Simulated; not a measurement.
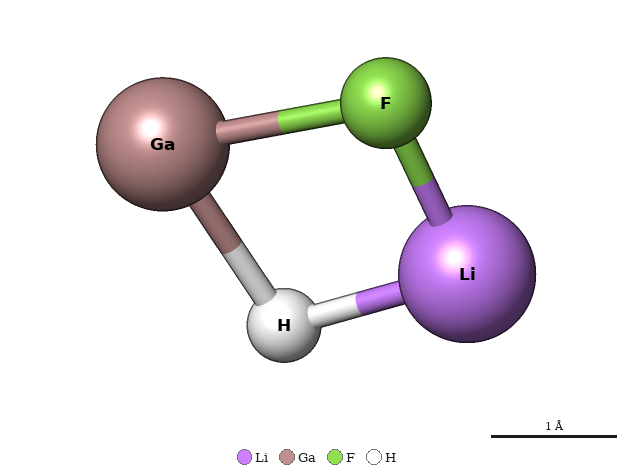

Rendered structure (ball-and-stick style). Every bond is drawn as one stick, whatever its order.

The geometry was computed by an optimisation with PBE0-D4/def2-TZVP. No frequency run is at hand to confirm it as a minimum.

Identify the structure.

It has 4 atoms: 1 fluorine, 1 gallium, 1 hydrogen and 1 lithium (FGaHLi). The point group is Cs. All atoms lie on one plane. Coordination: 1 Li bent; 1 Ga bent; 1 F bent.

More results for the same structure follow; atom numbers are the same in all pictures, views and colours differ.

## Dipole moment

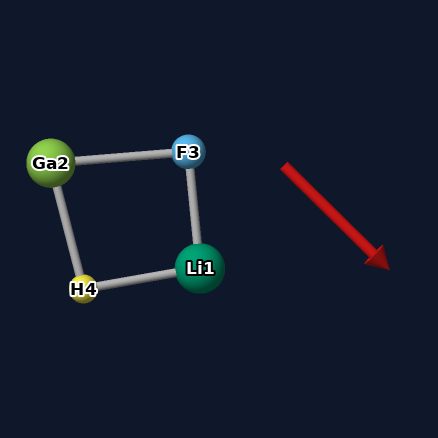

The arrow beside the molecule shows the direction of the dipole moment, from the negative to the positive end (its length means nothing). No frequency run is at hand to confirm it as a minimum. Level of theory: RKS PBE0-D4/def2-TZVP.

> Estimate the dipole moment.

4.06 D; it points from the side of Ga2 to the side of Li1 (the outermost atoms at the two ends).

## Electronic properties

No frequency run is at hand to confirm it as a minimum. Properties computed with RKS PBE0-D4/def2-TZVPP.

Computed properties:

- HOMO energy (Kohn–Sham orbital): −5.66 eV
- LUMO energy (Kohn–Sham orbital): −1.01 eV
- HOMO–LUMO gap: 4.65 eV

## Charges

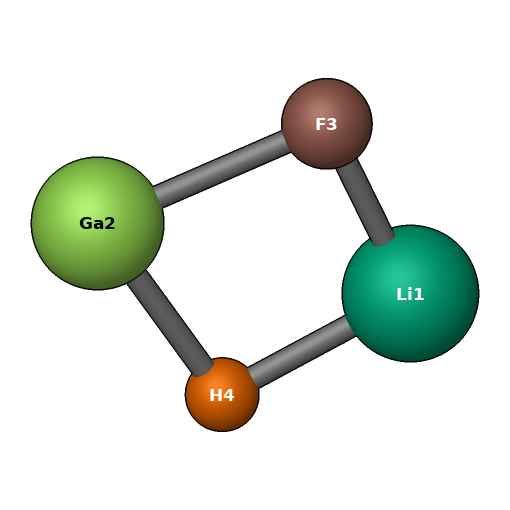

The questions are on Mulliken charges. No frequency run is at hand to confirm it as a minimum. Properties computed with RKS PBE0-D4/def2-TZVP.

List the Mulliken charges.

```
atom  value (e)
 Li1       0.69
 Ga2       0.24
  F3      −0.58
  H4      −0.35
```

Mulliken values depend strongly on the basis set and can even reverse the polarity of a bond.

Wall time of the runs with 4 atoms in the input: PBE0-D4/def2-TZVPP, 1.1 s; PBE0-D4/def2-TZVP, 8.5 s. They ran on 2 threads of Intel Xeon Platinum 8259CL. Launch command: `dft run in.yaml --threads 2 --pin off --events-out ev --progress --plain --max-ram 4352MiB`. Each time covers all that its run computed. The hosts were shared, so the times are rough. The program was a development build.
